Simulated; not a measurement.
# Molecular dynamics of TaH3ClO2F3 (part 1 of 3)

System: TaH3ClO2F3.
Method: RKS BHLYP-D4/def2-SVP.

It belongs to a series of runs on one base structure; here: dynamics from the highest image of the converged band. Figures and captions count atoms from 1; the log counts them from 0 in places.

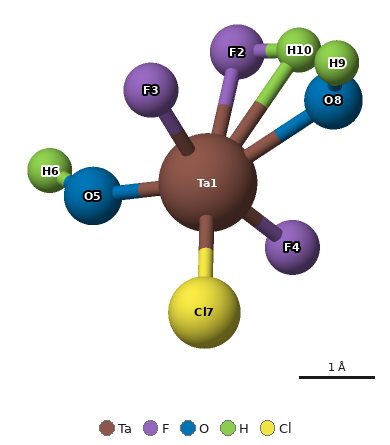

Fig. 1: The starting structure (ball-and-stick view, seen at a tilt; atoms are numbered from 1 in the order of the input). Sticks mark near contacts.

Key numbers:

- outcome: finished
- mean temperature over the second half: 635 K
- trajectory: 200 steps, 100 fs
- ensemble: nve
- temperature in the input: 300.0 K
- time step: 0.5 fs
- potential energy (last step): −26354.8642 eV
- mean-field energy (last step): −26354.5809 eV
- largest force (length of the vector) (last step): 3.285 eV/Å
- hardware: 4 threads of Arm Neoverse V1, 24 GiB of memory available, shared host
- wall time: 11 min (CPU time 41 min)
- peak memory: 0.42 GiB

Notes:

So short a trajectory is not equilibrated.

Input:
```yaml
crystal:
  periodic: [false, false, false]
  atoms:
    - { symbol: Ta, position_ang: [-0.365226, -0.428515, -0.157304] }
    - { symbol: F, position_ang: [1.723442, 0.306917, -0.274878] }
    - { symbol: F, position_ang: [0.103525, -1.096414, 1.55151] }
    - { symbol: F, position_ang: [-0.375693, 0.013883, -1.980631] }
    - { symbol: O, position_ang: [-0.740423, 1.276636, 0.45048] }
    - { symbol: H, position_ang: [-0.429666, 2.133866, 0.727615] }
    - { symbol: Cl, position_ang: [-2.383462, -1.518525, -0.207072] }
    - { symbol: O, position_ang: [1.066572, -1.774967, -0.740338] }
    - { symbol: H, position_ang: [1.279391, -2.509435, -0.163538] }
    - { symbol: H, position_ang: [1.822641, -0.705846, -0.573545] }
basis:
  gaussian: { orbitals: def2-SVP }
hamiltonian:
  xc: { name: BHLYP }
  dispersion: d4
md:
  timestep: 0.5
  n_steps: 200
  ensemble: nve
  temperature: 300.0
  initial_velocities: maxwell_boltzmann
  seed: 3143
```

Launch command:
```bash
dft run input.yaml --threads 4 --pin off --max-ram 5120MiB --backend cpu --events-out ev --progress --plain --runs-dir out
```

Log:
```
Engine: dft, aarch64-unknown-linux-gnu
Functional definition: BHLYP
  parameter a = 0.5
  exchange = (1 - a)*b88_x + a*exact_x
  correlation = lyp_c
1377 factors; integrals over basis functions are off by at most 2.6e-4 eV
mean field evaluation 1: about -26343.2597 eV, gradient 8.0e1 eV
mean field evaluation 2: about -26322.3637 eV, gradient 1.4e2 eV
mean field evaluation 4: about -26354.1588 eV, gradient 5.0e0 eV
mean field evaluation 8: about -26354.3622 eV, gradient 8.2e-1 eV
mean field evaluation 16: about -26354.3636 eV, gradient 2.1e-4 eV
mean field -26354.36356806 eV, -968.5049974970 hartree, gradient 5.1e-5 eV, S^2 0.000000; 0 other end points of the search recorded, 0 dependent functions left out
the calculation of the forces begins
reference -26354.36378152 eV, -968.5050053415 hartree; 38, 38 occupied and 97, 97 virtual orbitals, 1377 factors
md step     0: t =     0.00 fs  T =   300.0 K  F+E_penalty+E_count = -26354.65032934 eV  E_kin = 0.310224 eV  conserved = -26354.34010534 eV  (31 SCF iters)
these checks for a lower state are left out or cut short: starts, cluster_reference, orbital_swaps, neighbouring_geometries, increment
1377 factors; integrals over basis functions are off by at most 2.6e-4 eV
mean field -26354.35325270 eV, -968.5046184144 hartree, gradient 2.6e-5 eV, S^2 0.000000; 0 other end points of the search recorded, 0 dependent functions left out
the calculation of the forces begins
reference -26354.35346616 eV, -968.5046262588 hartree; 38, 38 occupied and 97, 97 virtual orbitals, 1377 factors
md step     1: t =     0.50 fs  T =   290.5 K  F+E_penalty+E_count = -26354.64032474 eV  E_kin = 0.300406 eV  conserved = -26354.33991855 eV  (36 SCF iters, 3 dispersion substeps)
[... from here on the SCF iterations and repeated set-up lines of each step are left out, up to the last step ...]
md step     2: t =     1.00 fs  T =   266.7 K  F+E_penalty+E_count = -26354.61476908 eV  E_kin = 0.275754 eV  conserved = -26354.33901556 eV  (35 SCF iters, 3 dispersion substeps)
md step     3: t =     1.50 fs  T =   241.8 K  F+E_penalty+E_count = -26354.58799705 eV  E_kin = 0.250048 eV  conserved = -26354.33794863 eV  (37 SCF iters, 3 dispersion substeps)
md step     4: t =     2.00 fs  T =   230.7 K  F+E_penalty+E_count = -26354.57621620 eV  E_kin = 0.238614 eV  conserved = -26354.33760260 eV  (37 SCF iters, 3 dispersion substeps)
md step     5: t =     2.50 fs  T =   238.2 K  F+E_penalty+E_count = -26354.58460881 eV  E_kin = 0.246321 eV  conserved = -26354.33828815 eV  (37 SCF iters, 3 dispersion substeps)
md step     6: t =     3.00 fs  T =   254.8 K  F+E_penalty+E_count = -26354.60290509 eV  E_kin = 0.263530 eV  conserved = -26354.33937525 eV  (36 SCF iters, 3 dispersion substeps)
md step     7: t =     3.50 fs  T =   265.3 K  F+E_penalty+E_count = -26354.61440697 eV  E_kin = 0.274390 eV  conserved = -26354.34001666 eV  (36 SCF iters, 3 dispersion substeps)
md step     8: t =     4.00 fs  T =   259.8 K  F+E_penalty+E_count = -26354.60856056 eV  E_kin = 0.268650 eV  conserved = -26354.33991076 eV  (36 SCF iters, 3 dispersion substeps)
md step     9: t =     4.50 fs  T =   238.6 K  F+E_penalty+E_count = -26354.58605435 eV  E_kin = 0.246756 eV  conserved = -26354.33929871 eV  (36 SCF iters, 3 dispersion substeps)
md step    10: t =     5.00 fs  T =   210.0 K  F+E_penalty+E_count = -26354.55571652 eV  E_kin = 0.217139 eV  conserved = -26354.33857715 eV  (36 SCF iters, 3 dispersion substeps)
md step    11: t =     5.50 fs  T =   184.2 K  F+E_penalty+E_count = -26354.52854598 eV  E_kin = 0.190505 eV  conserved = -26354.33804121 eV  (37 SCF iters, 3 dispersion substeps)
md step    12: t =     6.00 fs  T =   169.3 K  F+E_penalty+E_count = -26354.51291944 eV  E_kin = 0.175078 eV  conserved = -26354.33784169 eV  (37 SCF iters, 3 dispersion substeps)
md step    13: t =     6.50 fs  T =   168.2 K  F+E_penalty+E_count = -26354.51199249 eV  E_kin = 0.173971 eV  conserved = -26354.33802104 eV  (37 SCF iters, 3 dispersion substeps)
md step    14: t =     7.00 fs  T =   178.3 K  F+E_penalty+E_count = -26354.52292496 eV  E_kin = 0.184387 eV  conserved = -26354.33853812 eV  (37 SCF iters, 3 dispersion substeps)
md step    15: t =     7.50 fs  T =   191.9 K  F+E_penalty+E_count = -26354.53763389 eV  E_kin = 0.198390 eV  conserved = -26354.33924352 eV  (37 SCF iters, 3 dispersion substeps)
md step    16: t =     8.00 fs  T =   198.8 K  F+E_penalty+E_count = -26354.54537232 eV  E_kin = 0.205529 eV  conserved = -26354.33984302 eV  (36 SCF iters, 3 dispersion substeps)
md step    17: t =     8.50 fs  T =   191.1 K  F+E_penalty+E_count = -26354.53751250 eV  E_kin = 0.197573 eV  conserved = -26354.33993910 eV  (32 SCF iters, 3 dispersion substeps)
md step    18: t =     9.00 fs  T =   168.5 K  F+E_penalty+E_count = -26354.51353174 eV  E_kin = 0.174245 eV  conserved = -26354.33928712 eV  (36 SCF iters, 3 dispersion substeps)
md step    19: t =     9.50 fs  T =   141.2 K  F+E_penalty+E_count = -26354.48416729 eV  E_kin = 0.145982 eV  conserved = -26354.33818507 eV  (37 SCF iters, 3 dispersion substeps)
md step    20: t =    10.00 fs  T =   124.6 K  F+E_penalty+E_count = -26354.46636724 eV  E_kin = 0.128887 eV  conserved = -26354.33748063 eV  (37 SCF iters, 3 dispersion substeps)
md step    21: t =    10.50 fs  T =   128.5 K  F+E_penalty+E_count = -26354.47069696 eV  E_kin = 0.132885 eV  conserved = -26354.33781186 eV  (37 SCF iters, 3 dispersion substeps)
md step    22: t =    11.00 fs  T =   148.3 K  F+E_penalty+E_count = -26354.49220849 eV  E_kin = 0.153336 eV  conserved = -26354.33887295 eV  (36 SCF iters, 3 dispersion substeps)
md step    23: t =    11.50 fs  T =   169.2 K  F+E_penalty+E_count = -26354.51479226 eV  E_kin = 0.175015 eV  conserved = -26354.33977714 eV  (36 SCF iters, 3 dispersion substeps)
md step    24: t =    12.00 fs  T =   178.1 K  F+E_penalty+E_count = -26354.52409831 eV  E_kin = 0.184131 eV  conserved = -26354.33996765 eV  (36 SCF iters, 3 dispersion substeps)
md step    25: t =    12.50 fs  T =   170.9 K  F+E_penalty+E_count = -26354.51624977 eV  E_kin = 0.176733 eV  conserved = -26354.33951652 eV  (36 SCF iters, 3 dispersion substeps)
md step    26: t =    13.00 fs  T =   153.4 K  F+E_penalty+E_count = -26354.49740255 eV  E_kin = 0.158598 eV  conserved = -26354.33880420 eV  (36 SCF iters, 3 dispersion substeps)
md step    27: t =    13.50 fs  T =   135.4 K  F+E_penalty+E_count = -26354.47822289 eV  E_kin = 0.140042 eV  conserved = -26354.33818135 eV  (37 SCF iters, 3 dispersion substeps)
md step    28: t =    14.00 fs  T =   126.2 K  F+E_penalty+E_count = -26354.46836668 eV  E_kin = 0.130517 eV  conserved = -26354.33784970 eV  (37 SCF iters, 3 dispersion substeps)
md step    29: t =    14.50 fs  T =   130.7 K  F+E_penalty+E_count = -26354.47305598 eV  E_kin = 0.135168 eV  conserved = -26354.33788837 eV  (37 SCF iters, 3 dispersion substeps)
md step    30: t =    15.00 fs  T =   148.3 K  F+E_penalty+E_count = -26354.49167323 eV  E_kin = 0.153386 eV  conserved = -26354.33828733 eV  (37 SCF iters, 3 dispersion substeps)
md step    31: t =    15.50 fs  T =   173.1 K  F+E_penalty+E_count = -26354.51794141 eV  E_kin = 0.178999 eV  conserved = -26354.33894254 eV  (37 SCF iters, 3 dispersion substeps)
md step    32: t =    16.00 fs  T =   195.5 K  F+E_penalty+E_count = -26354.54175480 eV  E_kin = 0.202137 eV  conserved = -26354.33961775 eV  (37 SCF iters, 3 dispersion substeps)
md step    33: t =    16.50 fs  T =   206.2 K  F+E_penalty+E_count = -26354.55312124 eV  E_kin = 0.213182 eV  conserved = -26354.33993921 eV  (37 SCF iters, 3 dispersion substeps)
md step    34: t =    17.00 fs  T =   201.5 K  F+E_penalty+E_count = -26354.54797264 eV  E_kin = 0.208414 eV  conserved = -26354.33955825 eV  (36 SCF iters, 3 dispersion substeps)
md step    35: t =    17.50 fs  T =   188.1 K  F+E_penalty+E_count = -26354.53306888 eV  E_kin = 0.194541 eV  conserved = -26354.33852793 eV  (32 SCF iters, 3 dispersion substeps)
md step    36: t =    18.00 fs  T =   180.9 K  F+E_penalty+E_count = -26354.52455364 eV  E_kin = 0.187019 eV  conserved = -26354.33753460 eV  (37 SCF iters, 3 dispersion substeps)
md step    37: t =    18.50 fs  T =   193.5 K  F+E_penalty+E_count = -26354.53747675 eV  E_kin = 0.200059 eV  conserved = -26354.33741770 eV  (37 SCF iters, 3 dispersion substeps)
md step    38: t =    19.00 fs  T =   227.6 K  F+E_penalty+E_count = -26354.57366265 eV  E_kin = 0.235395 eV  conserved = -26354.33826754 eV  (36 SCF iters, 3 dispersion substeps)
md step    39: t =    19.50 fs  T =   271.8 K  F+E_penalty+E_count = -26354.62043208 eV  E_kin = 0.281106 eV  conserved = -26354.33932618 eV  (36 SCF iters, 3 dispersion substeps)
md step    40: t =    20.00 fs  T =   311.1 K  F+E_penalty+E_count = -26354.66150601 eV  E_kin = 0.321659 eV  conserved = -26354.33984688 eV  (36 SCF iters, 3 dispersion substeps)
md step    41: t =    20.50 fs  T =   337.1 K  F+E_penalty+E_count = -26354.68828771 eV  E_kin = 0.348588 eV  conserved = -26354.33969985 eV  (37 SCF iters, 3 dispersion substeps)
md step    42: t =    21.00 fs  T =   351.3 K  F+E_penalty+E_count = -26354.70248491 eV  E_kin = 0.363266 eV  conserved = -26354.33921878 eV  (36 SCF iters, 3 dispersion substeps)
md step    43: t =    21.50 fs  T =   360.5 K  F+E_penalty+E_count = -26354.71156902 eV  E_kin = 0.372774 eV  conserved = -26354.33879550 eV  (37 SCF iters, 3 dispersion substeps)
md step    44: t =    22.00 fs  T =   371.5 K  F+E_penalty+E_count = -26354.72283048 eV  E_kin = 0.384178 eV  conserved = -26354.33865293 eV  (36 SCF iters, 3 dispersion substeps)
md step    45: t =    22.50 fs  T =   387.7 K  F+E_penalty+E_count = -26354.73970696 eV  E_kin = 0.400899 eV  conserved = -26354.33880753 eV  (36 SCF iters, 3 dispersion substeps)
md step    46: t =    23.00 fs  T =   408.2 K  F+E_penalty+E_count = -26354.76120550 eV  E_kin = 0.422078 eV  conserved = -26354.33912787 eV  (36 SCF iters, 3 dispersion substeps)
md step    47: t =    23.50 fs  T =   429.5 K  F+E_penalty+E_count = -26354.78359327 eV  E_kin = 0.444138 eV  conserved = -26354.33945520 eV  (36 SCF iters, 3 dispersion substeps)
md step    48: t =    24.00 fs  T =   447.6 K  F+E_penalty+E_count = -26354.80260520 eV  E_kin = 0.462875 eV  conserved = -26354.33973030 eV  (36 SCF iters, 3 dispersion substeps)
md step    49: t =    24.50 fs  T =   458.9 K  F+E_penalty+E_count = -26354.81447257 eV  E_kin = 0.474500 eV  conserved = -26354.33997257 eV  (37 SCF iters, 3 dispersion substeps)
md step    50: t =    25.00 fs  T =   460.3 K  F+E_penalty+E_count = -26354.81611880 eV  E_kin = 0.476036 eV  conserved = -26354.34008318 eV  (36 SCF iters, 3 dispersion substeps)
md step    51: t =    25.50 fs  T =   451.7 K  F+E_penalty+E_count = -26354.80692066 eV  E_kin = 0.467096 eV  conserved = -26354.33982504 eV  (36 SCF iters, 3 dispersion substeps)
md step    52: t =    26.00 fs  T =   437.6 K  F+E_penalty+E_count = -26354.79172796 eV  E_kin = 0.452488 eV  conserved = -26354.33923966 eV  (36 SCF iters, 3 dispersion substeps)
md step    53: t =    26.50 fs  T =   426.2 K  F+E_penalty+E_count = -26354.77956618 eV  E_kin = 0.440705 eV  conserved = -26354.33886161 eV  (33 SCF iters, 3 dispersion substeps)
md step    54: t =    27.00 fs  T =   422.4 K  F+E_penalty+E_count = -26354.77587569 eV  E_kin = 0.436777 eV  conserved = -26354.33909852 eV  (36 SCF iters, 3 dispersion substeps)
md step    55: t =    27.50 fs  T =   422.9 K  F+E_penalty+E_count = -26354.77697125 eV  E_kin = 0.437347 eV  conserved = -26354.33962414 eV  (37 SCF iters, 3 dispersion substeps)
md step    56: t =    28.00 fs  T =   420.6 K  F+E_penalty+E_count = -26354.77476238 eV  E_kin = 0.434978 eV  conserved = -26354.33978409 eV  (36 SCF iters, 3 dispersion substeps)
md step    57: t =    28.50 fs  T =   412.9 K  F+E_penalty+E_count = -26354.76628498 eV  E_kin = 0.426952 eV  conserved = -26354.33933332 eV  (36 SCF iters, 3 dispersion substeps)
md step    58: t =    29.00 fs  T =   405.3 K  F+E_penalty+E_count = -26354.75768413 eV  E_kin = 0.419138 eV  conserved = -26354.33854581 eV  (36 SCF iters, 3 dispersion substeps)
md step    59: t =    29.50 fs  T =   408.7 K  F+E_penalty+E_count = -26354.76050249 eV  E_kin = 0.422637 eV  conserved = -26354.33786573 eV  (36 SCF iters, 3 dispersion substeps)
md step    60: t =    30.00 fs  T =   432.6 K  F+E_penalty+E_count = -26354.78498259 eV  E_kin = 0.447355 eV  conserved = -26354.33762715 eV  (37 SCF iters, 3 dispersion substeps)
md step    61: t =    30.50 fs  T =   480.4 K  F+E_penalty+E_count = -26354.83474057 eV  E_kin = 0.496767 eV  conserved = -26354.33797312 eV  (37 SCF iters, 3 dispersion substeps)
md step    62: t =    31.00 fs  T =   546.9 K  F+E_penalty+E_count = -26354.90441827 eV  E_kin = 0.565568 eV  conserved = -26354.33885037 eV  (36 SCF iters, 3 dispersion substeps)
md step    63: t =    31.50 fs  T =   619.4 K  F+E_penalty+E_count = -26354.98056041 eV  E_kin = 0.640559 eV  conserved = -26354.34000110 eV  (35 SCF iters, 3 dispersion substeps)
md step    64: t =    32.00 fs  T =   681.6 K  F+E_penalty+E_count = -26355.04581226 eV  E_kin = 0.704842 eV  conserved = -26354.34097008 eV  (35 SCF iters, 3 dispersion substeps)
md step    65: t =    32.50 fs  T =   720.2 K  F+E_penalty+E_count = -26355.08602491 eV  E_kin = 0.744769 eV  conserved = -26354.34125578 eV  (35 SCF iters, 3 dispersion substeps)
md step    66: t =    33.00 fs  T =   732.1 K  F+E_penalty+E_count = -26355.09773647 eV  E_kin = 0.757094 eV  conserved = -26354.34064276 eV  (35 SCF iters, 3 dispersion substeps)
md step    67: t =    33.50 fs  T =   726.8 K  F+E_penalty+E_count = -26355.09106880 eV  E_kin = 0.751588 eV  conserved = -26354.33948036 eV  (35 SCF iters, 3 dispersion substeps)
md step    68: t =    34.00 fs  T =   721.1 K  F+E_penalty+E_count = -26355.08421444 eV  E_kin = 0.745679 eV  conserved = -26354.33853537 eV  (35 SCF iters, 3 dispersion substeps)
md step    69: t =    34.50 fs  T =   728.5 K  F+E_penalty+E_count = -26355.09178841 eV  E_kin = 0.753318 eV  conserved = -26354.33847025 eV  (36 SCF iters, 3 dispersion substeps)
md step    70: t =    35.00 fs  T =   749.9 K  F+E_penalty+E_count = -26355.11478170 eV  E_kin = 0.775431 eV  conserved = -26354.33935041 eV  (36 SCF iters, 3 dispersion substeps)
md step    71: t =    35.50 fs  T =   772.7 K  F+E_penalty+E_count = -26355.13959110 eV  E_kin = 0.799062 eV  conserved = -26354.34052952 eV  (35 SCF iters, 3 dispersion substeps)
md step    72: t =    36.00 fs  T =   780.0 K  F+E_penalty+E_count = -26355.14770845 eV  E_kin = 0.806570 eV  conserved = -26354.34113832 eV  (33 SCF iters, 3 dispersion substeps)
md step    73: t =    36.50 fs  T =   762.1 K  F+E_penalty+E_count = -26355.12882291 eV  E_kin = 0.788035 eV  conserved = -26354.34078821 eV  (35 SCF iters, 3 dispersion substeps)
md step    74: t =    37.00 fs  T =   722.8 K  F+E_penalty+E_count = -26355.08713854 eV  E_kin = 0.747403 eV  conserved = -26354.33973567 eV  (36 SCF iters, 3 dispersion substeps)
md step    75: t =    37.50 fs  T =   676.5 K  F+E_penalty+E_count = -26355.03805265 eV  E_kin = 0.699532 eV  conserved = -26354.33852105 eV  (36 SCF iters, 3 dispersion substeps)
md step    76: t =    38.00 fs  T =   640.6 K  F+E_penalty+E_count = -26355.00005553 eV  E_kin = 0.662444 eV  conserved = -26354.33761127 eV  (36 SCF iters, 3 dispersion substeps)
md step    77: t =    38.50 fs  T =   628.6 K  F+E_penalty+E_count = -26354.98727237 eV  E_kin = 0.649990 eV  conserved = -26354.33728256 eV  (37 SCF iters, 3 dispersion substeps)
md step    78: t =    39.00 fs  T =   645.2 K  F+E_penalty+E_count = -26355.00484029 eV  E_kin = 0.667201 eV  conserved = -26354.33763888 eV  (37 SCF iters, 3 dispersion substeps)
md step    79: t =    39.50 fs  T =   685.2 K  F+E_penalty+E_count = -26355.04718324 eV  E_kin = 0.708565 eV  conserved = -26354.33861847 eV  (37 SCF iters, 3 dispersion substeps)
md step    80: t =    40.00 fs  T =   734.2 K  F+E_penalty+E_count = -26355.09919776 eV  E_kin = 0.759265 eV  conserved = -26354.33993285 eV  (35 SCF iters, 3 dispersion substeps)
md step    81: t =    40.50 fs  T =   773.8 K  F+E_penalty+E_count = -26355.14114565 eV  E_kin = 0.800138 eV  conserved = -26354.34100725 eV  (35 SCF iters, 3 dispersion substeps)
md step    82: t =    41.00 fs  T =   789.7 K  F+E_penalty+E_count = -26355.15775942 eV  E_kin = 0.816637 eV  conserved = -26354.34112238 eV  (35 SCF iters, 3 dispersion substeps)
md step    83: t =    41.50 fs  T =   782.2 K  F+E_penalty+E_count = -26355.14883294 eV  E_kin = 0.808879 eV  conserved = -26354.33995366 eV  (35 SCF iters, 3 dispersion substeps)
md step    84: t =    42.00 fs  T =   768.8 K  F+E_penalty+E_count = -26355.13315640 eV  E_kin = 0.794963 eV  conserved = -26354.33819343 eV  (35 SCF iters, 3 dispersion substeps)
```
